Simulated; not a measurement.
# Frequency calculation of SnHCl3O

SnHCl3O, computed with HF/3-21G, RHF.

The geometry was optimised with HF/3-21G. Figures and captions count atoms from 1; the log counts them from 0 in places.

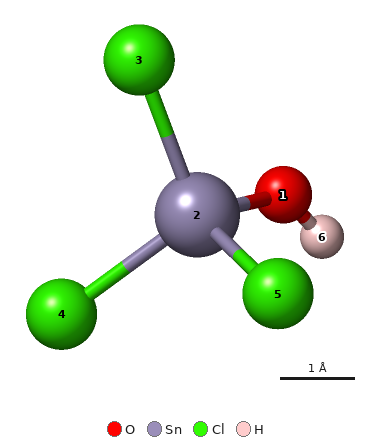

Fig. 1: The input geometry (ball-and-stick view, seen at a tilt; atoms are numbered from 1 in the order of the input). Sticks mark near contacts. Bond lengths as drawn: Cl–Sn 2.36 to 2.38 Å, H–O 0.96 Å and O–Sn 1.88 Å.

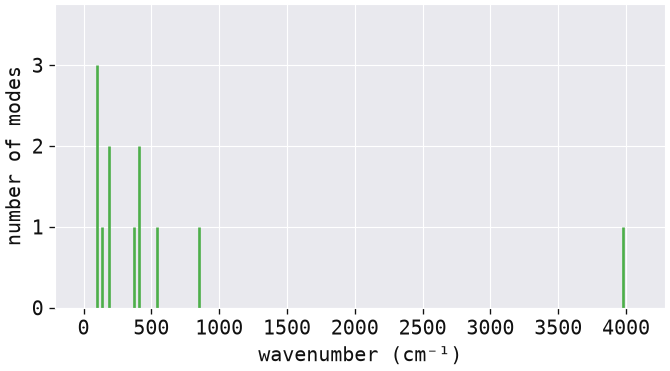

Fig. 2: Harmonic vibrational wavenumbers from the force constants; neighbouring modes closer than 18 cm⁻¹ are counted in one stick. 12 modes from 92 to 3979 cm⁻¹, none imaginary.

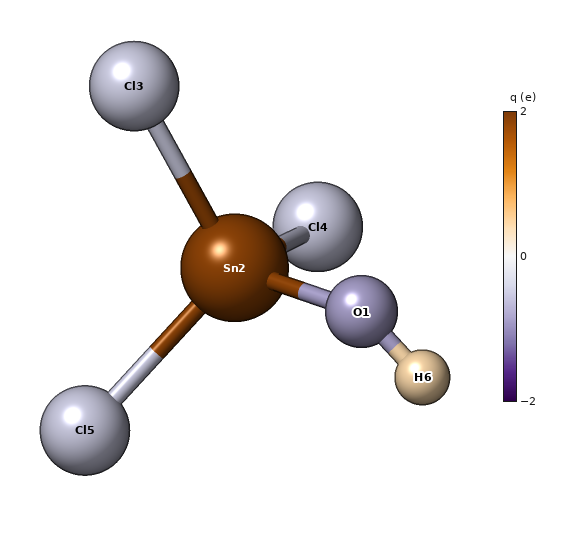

Fig. 3: Mulliken charges, as the colour of each atom (ball-and-stick view, seen at a tilt; atoms are numbered from 1 in the order of the input). By element: O −0.86, Sn +1.87, Cl −0.49 to −0.47 and H +0.45 e.

These pictures come from the run below.

## The input
```yaml
crystal:
  periodic: [false, false, false]
  atoms:
    - {symbol: O, position_ang: [-0.708542, 0.514980, 1.272193]}
    - {symbol: Sn, position_ang: [0.237486, -0.186614, -0.198521]}
    - {symbol: Cl, position_ang: [1.971262, -1.560799, 0.629088]}
    - {symbol: Cl, position_ang: [-1.178362, -1.479082, -1.600724]}
    - {symbol: Cl, position_ang: [1.180747, 1.543464, -1.524672]}
    - {symbol: H, position_ang: [-1.460292, 1.103950, 1.376536]}
basis:
  gaussian:
    orbitals: 3-21G.json
total_charge: 0
hamiltonian:
  xc: hf
phonons:
  temperatures: {t_min: 298.15, t_max: 298.15, t_step: 1}
```

Command:
```bash
dft run run.yaml --threads 1 --pin off --max-ram 3480MiB --events-out events.jsonl --progress --plain --runs-dir runs
```

## What the program printed
```
Functional definition: HF
  name "HF"
  exchange = exact_x
  correlation = 0
1045 factors; integrals over basis functions are off by at most 1.2e-4 eV
mean field evaluation 1: about -202553.1042 eV, gradient 3.5e1 eV
mean field evaluation 2: about -202553.2121 eV, gradient 3.5e1 eV
mean field evaluation 4: about -202555.9213 eV, gradient 2.3e0 eV
mean field evaluation 8: about -202555.9438 eV, gradient 1.9e-4 eV
mean field -202555.94384432 eV, -7443.7936389289 hartree, gradient 3.4e-5 eV, S^2 0.000000; 0 other end points of the search recorded, 0 dependent functions left out
the calculation of the forces begins
reference -202555.94384432 eV, -7443.7936389289 hartree; 55, 55 occupied and 28, 28 virtual orbitals, 1045 factors
these checks for a lower state are left out or cut short: stability, starts, cluster_reference, orbital_swaps, neighbouring_geometries, increment
1045 factors; integrals over basis functions are off by at most 1.2e-4 eV
mean field evaluation 16: about -202555.9437 eV, gradient 1.0e-2 eV
mean field -202555.94370172 eV, -7443.7936336885 hartree, gradient 3.1e-6 eV, S^2 0.000000; 0 other end points of the search recorded, 0 dependent functions left out
[... from here on the field's lines of each further geometry are left out, up to the last ...]
the calculation of the forces begins
reference -202555.94383695 eV, -7443.7936386581 hartree; 55, 55 occupied and 28, 28 virtual orbitals, 1045 factors
these checks for a lower state are left out or cut short: stability, starts, cluster_reference, orbital_swaps, neighbouring_geometries, increment
1045 factors; integrals over basis functions are off by at most 1.2e-4 eV
mean field -202555.94383712 eV, -7443.7936386643 hartree, gradient 3.1e-6 eV, S^2 0.000000; 0 other end points of the search recorded, 0 dependent functions left out
the calculation of the forces begins
reference -202555.94383712 eV, -7443.7936386643 hartree; 55, 55 occupied and 28, 28 virtual orbitals, 1045 factors
Total energy: -202555.94384432 eV, -7443.7936389289 hartree
Atom 0 at    -0.708542     0.514980     1.272193 Å, force     0.000070     0.000060    -0.000033 eV/Å
Atom 1 at     0.237486    -0.186614    -0.198521 Å, force     0.000086    -0.000038     0.000112 eV/Å
Atom 2 at     1.971262    -1.560799     0.629088 Å, force    -0.000080     0.000086    -0.000017 eV/Å
Atom 3 at    -1.178362    -1.479082    -1.600724 Å, force    -0.000102    -0.000004    -0.000004 eV/Å
Atom 4 at     1.180747     1.543464    -1.524672 Å, force     0.000075     0.000032    -0.000041 eV/Å
Atom 5 at    -1.460292     1.103950     1.376536 Å, force    -0.000050    -0.000135    -0.000018 eV/Å
Dipole moment:    -0.503146     0.386913     0.308410 e Å
Vibrations: 92.19 106.38 108.28 132.98 180.31 195.04 373.33 404.22 409.78 538.08 854.90 3978.69 cm⁻¹, zero-point energy 0.457140 eV
```

## Summary

| quantity | value |
| --- | --- |
| outcome | converged |
| total energy | −7443.793639 hartree |
| basis functions | 83 |
| largest force | 0.000 eV/Å |
| zero-point energy | 0.016800 hartree |
| dipole moment | 3.39 D |
| wavenumbers, lowest and highest | 92 and 3979 cm⁻¹ |
| hardware | 1 thread of Arm Neoverse V1, 112 GiB of memory available, shared host |
| wall time | 1.9 min |
| peak memory | 0.22 GiB |
